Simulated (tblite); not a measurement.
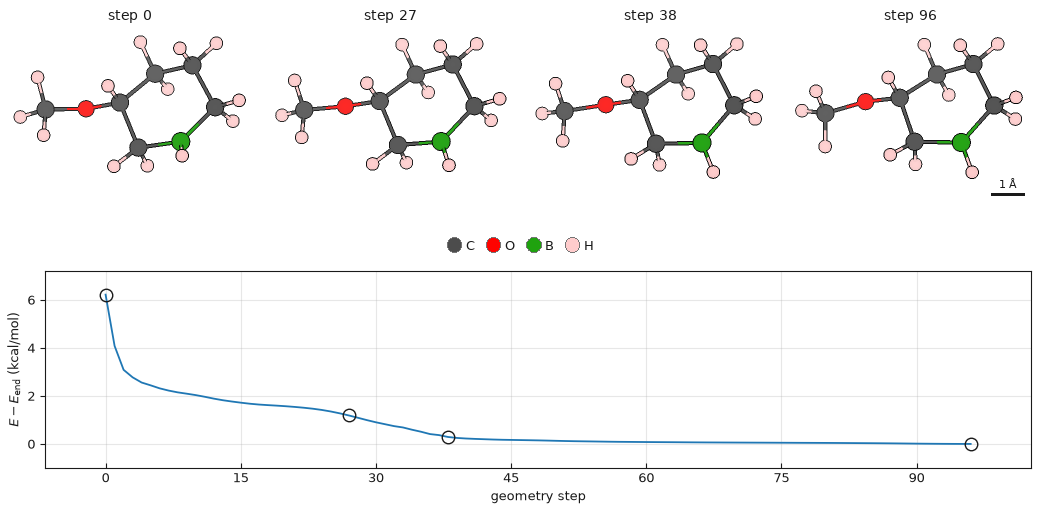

Frames of a relaxation of C6H13BO, marked on the history of the run. Style: ball-and-stick. Shown from a free direction.

Theory: tblite 0.8.0, GFN2-xTB geometry optimisation, gas phase. 

Q: What happens along the run?

A: The atom that moves furthest after the best rigid fit is an H atom (0.79 Å). Largest moves by element: H 0.79 Å, C 0.29 Å, O 0.22 Å, B 0.08 Å. Among the contacts that change: C–H 1.116 → 1.093 Å, C–C 1.554 → 1.535 Å, B–C 1.588 → 1.571 Å, B–H 1.189 → 1.172 Å. Bond angles that change, for instance: C–C–B 109.8° → 115.5°, B–C–C 110.3° → 114.6°, O–C–C 108.7° → 112.7°. Groups turn about B–C by about 35°, B–C by about 35°, C–O by about 25°. After 96 geometry steps the energy has fallen by 6.22 kcal/mol. From step 0 to 27: an H atom moves most (0.41 Å), energy −5.03 kcal/mol. From step 27 to 38: an H atom moves most (0.38 Å), energy −0.90 kcal/mol. From step 38 to 96: H atoms move most (0.29 Å), energy −0.29 kcal/mol.

| step | E − E(0), kcal/mol |
| --- | --- |
| 0 | 0.00 |
| 1 | -2.14 |
| 2 | -3.13 |
| 3 | -3.44 |
| 4 | -3.66 |
| 5 | -3.78 |
| 6 | -3.90 |
| 7 | -4.00 |
| 8 | -4.07 |
| 9 | -4.13 |
| 10 | -4.18 |
| 15 | -4.50 |
| 19 | -4.62 |
| 24 | -4.80 |
| 28 | -5.13 |
| 33 | -5.53 |
| 37 | -5.85 |
| 42 | -6.02 |
| 46 | -6.06 |
| 51 | -6.10 |
| 55 | -6.12 |
| 60 | -6.14 |
| 64 | -6.15 |
| 69 | -6.16 |
| 73 | -6.17 |
| 78 | -6.17 |
| 82 | -6.18 |
| 87 | -6.19 |
| 91 | -6.21 |
| 96 | -6.22 |

Run time: the GFN2-xTB geometry optimisation behind this (21 atoms in its input) needed 0.51 s (wall time) on one thread of Intel Xeon 6975P-C, with a peak memory of 0.18 GiB. The host was shared with other jobs.
